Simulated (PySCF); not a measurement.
## Si₁₀H₁₀O₁₅: excited-state calculation

The run: excited-state calculation of Si₁₀H₁₀O₁₅. Method and program: TDDFT CAM-B3LYP/pcseg-0, vertical, gas phase, core orbitals frozen in the response, virtual orbitals cut by energy (PySCF 2.14.0).

The geometry comes from this level: GFN2-xTB.

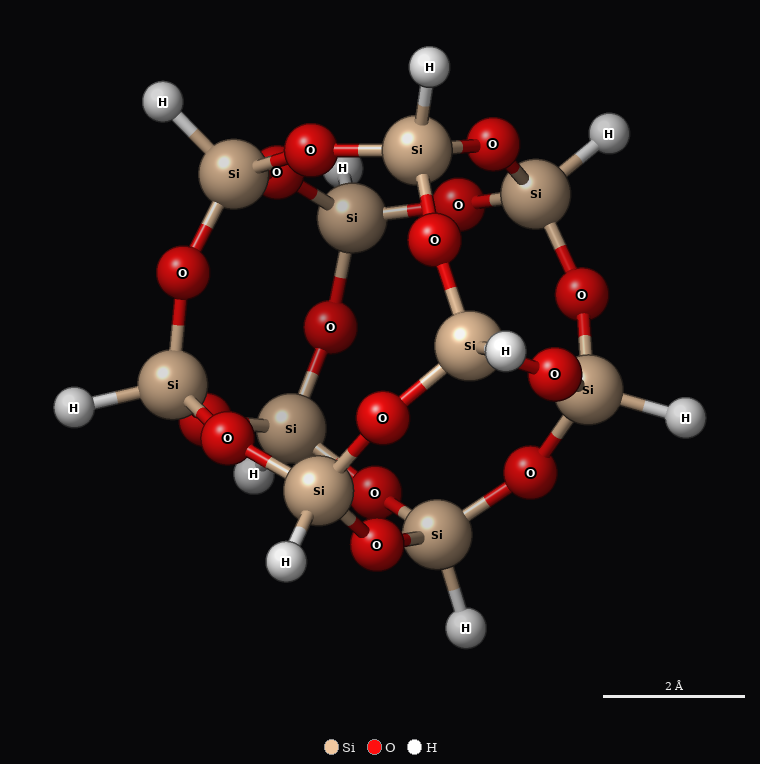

The structure (ball-and-stick view, seen at an oblique angle). Bond lengths as drawn: H–Si 1.45 Å and O–Si 1.61 Å.

## The input
```
{"job": {"kind": "uv", "basis": "pcseg-0", "grid": 1, "kgrid": 1, "vcut": 1.5, "nstates": 3, "ntriplets": 0, "tda": false, "delta": ["ip_vertical"], "pop": false, "xc": "CAM-B3LYP", "scf": {"level_shift": 0.1}}, "charge": 0, "multiplicity": 1}
Si     2.660333     0.000405     1.545517
Si     0.822084     2.531172     1.544375
Si    -2.152878     1.564693     1.545451
Si    -2.153013    -1.562719     1.545527
Si     0.821694    -2.529819     1.545868
Si     2.660408     0.000031    -1.544700
Si     0.822366     2.530994    -1.545533
Si    -2.152462     1.564397    -1.545065
Si    -2.152404    -1.563394    -1.544594
Si     0.822100    -2.530655    -1.544109
O      1.821065     1.323974     1.920435
O     -0.696195     2.143240     1.920129
O     -2.253060     0.000955     1.921978
O      1.822190    -1.323666     1.921174
O     -0.696211    -2.140142     1.920713
O      3.128817     0.000128     0.000453
O      0.966821     2.976294    -0.000584
O      1.821737     1.323808    -1.920737
O     -2.531939     1.838985     0.000132
O     -0.695999     2.142945    -1.920816
O     -2.531671    -1.837244     0.000475
O     -2.251335     0.000392    -1.921045
O      0.966951    -2.975428     0.001030
O      1.821757    -1.323910    -1.920451
O     -0.695923    -2.141774    -1.919783
H      3.866097     0.001286     2.342997
H      1.194934     3.677831     2.341822
H     -3.128107     2.274184     2.342792
H     -3.128087    -2.271934     2.342912
H      1.193182    -3.676609     2.343706
H      3.866318     0.000164    -2.342480
H      1.195305     3.676922    -2.343748
H     -3.128416     2.273245    -2.342419
H     -3.127899    -2.271868    -2.342168
H      1.194681    -3.677352    -2.341717
```

The first line tells a small driver script what to run in PySCF; the rest is the geometry in Å.

Machine: 2 CPU threads, shared host.

Launch command:
```bash
OMP_NUM_THREADS=2 python <driver script> task.json out
```

## Output
```
final grid: 152596 points
cycle   1  E = -4022.9886371147  dE =  6.636e+00  |g| = 2.239e+00  |ddm| = 7.221e+00
cycle   2  E = -4023.2056006968  dE = -2.170e-01  |g| = 2.034e+00  |ddm| = 3.476e+00
cycle   3  E = -4023.8556577074  dE = -6.501e-01  |g| = 1.195e-01  |ddm| = 1.353e+00
cycle   4  E = -4023.8592006437  dE = -3.543e-03  |g| = 2.215e-02  |ddm| = 1.625e-01
cycle   5  E = -4023.8593125196  dE = -1.119e-04  |g| = 1.439e-02  |ddm| = 4.004e-02
cycle   6  E = -4023.8593491840  dE = -3.666e-05  |g| = 2.794e-03  |ddm| = 1.259e-02
cycle   7  E = -4023.8593561899  dE = -7.006e-06  |g| = 3.798e-04  |ddm| = 4.222e-03
cycle   8  E = -4023.8593538210  dE =  2.369e-06  |g| = 8.532e-05  |ddm| = 1.449e-03
level shift removed, Fock matrix diagonalised once more
converged SCF energy = -4023.8593538210
Vertical ionisation energy (delta-SCF) = 11.6989 eV   <S^2> = 0.753

Static polarisability (au): isotropic 168.570, principal 161.440 172.131 172.139

Singlet excitations
state   eV       nm        f      main configurations
  1   8.2763    149.8   0.00000   H-1->L 0.64, H-8->L 0.15
  2   8.2783    149.8   0.00000   H->L 0.64, H-7->L 0.15
  3   8.6883    142.7   0.00002   H-2->L 0.90
```

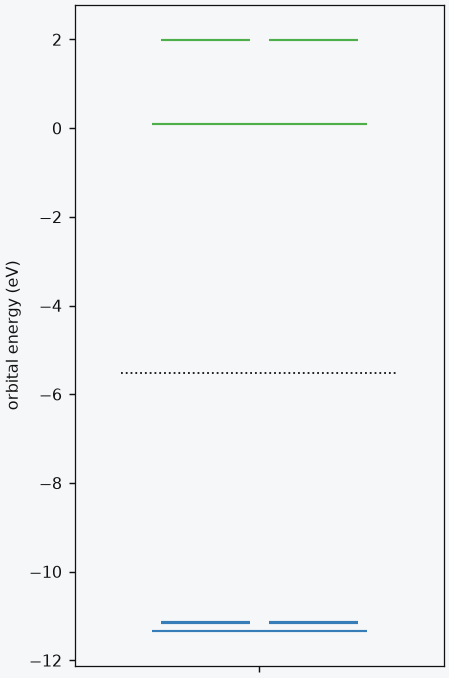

Orbital energies near the frontier; the dotted line parts filled from empty levels, and levels within 0.02 eV of each other stand side by side. Highest filled −11.13 eV, lowest empty 0.10 eV, 11.23 eV apart.

## Summary

- outcome: converged
- total energy: −4023.859354 hartree
- HOMO: −11.13 eV
- LUMO: 0.10 eV
- dipole moment: 0.01 D
- mean polarisability: 168.57 a.u.
- vertical ionisation energy: 11.70 eV
- lowest excitation: 8.28 eV
- wall time: 1.8 min (CPU time 3.6 min)
- peak memory: 1.5 GiB

## Remarks

Settings chosen away from the usual ones: CAM-B3LYP/pcseg-0; 3 states, virtual cutoff 1.5; level_shift 0.1.

Hardware used: 2 threads of Intel Xeon Platinum 8488C. The machine was shared with other jobs.
